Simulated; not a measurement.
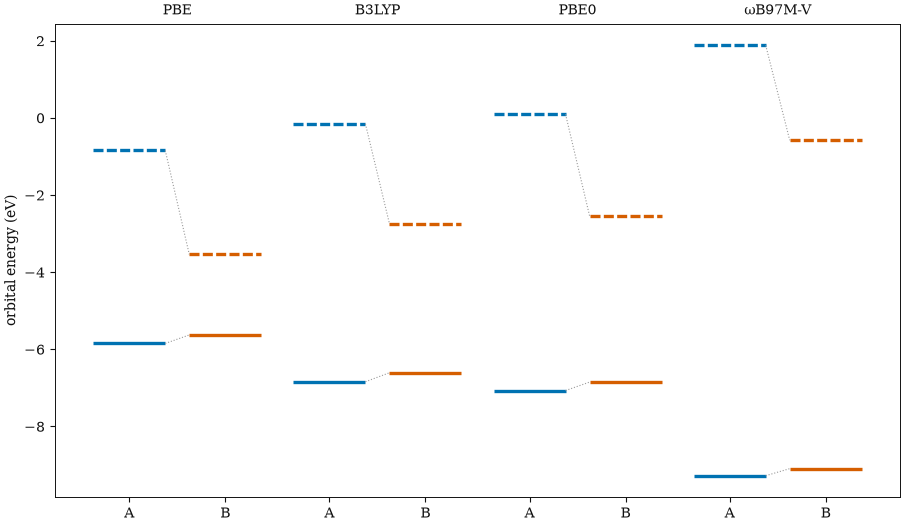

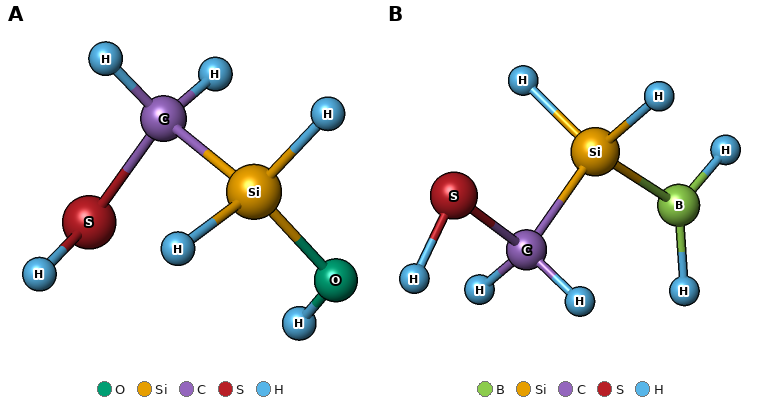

One change: A, CH₆OSSi (SMILES O[SiH2]CS), becomes B, CH₇BSSi (SMILES B[SiH2]CS). OH on Si is replaced by BH₂. HOMO (solid) and LUMO (dashed) computed in def2-TZVPP at PBE0-D4/def2-TZVP geometries, both minima by their frequencies, gas phase. Empty levels above zero depend strongly on the basis.

What does the change do to HOMO and LUMO?

PBE: the HOMO rises by 0.22 eV, the LUMO falls by 2.69 eV, and the separation goes from 5.00 to 2.09 eV. B3LYP: the HOMO rises by 0.23 eV, the LUMO falls by 2.59 eV, and the separation goes from 6.69 to 3.87 eV. PBE0: the HOMO rises by 0.22 eV, the LUMO falls by 2.63 eV, and the separation goes from 7.16 to 4.31 eV. ωB97M-V: the HOMO rises by 0.18 eV, the LUMO falls by 2.46 eV, and the separation goes from 11.16 to 8.51 eV.

Do the functionals agree on the effect?

They agree on the direction for both levels; the HOMO shift lies between 0.18 and 0.23 eV and the LUMO shift between −2.69 and −2.46 eV, while the separations themselves differ by up to 6.4 eV between functionals.

Caveats: one conformer of each flexible molecule.
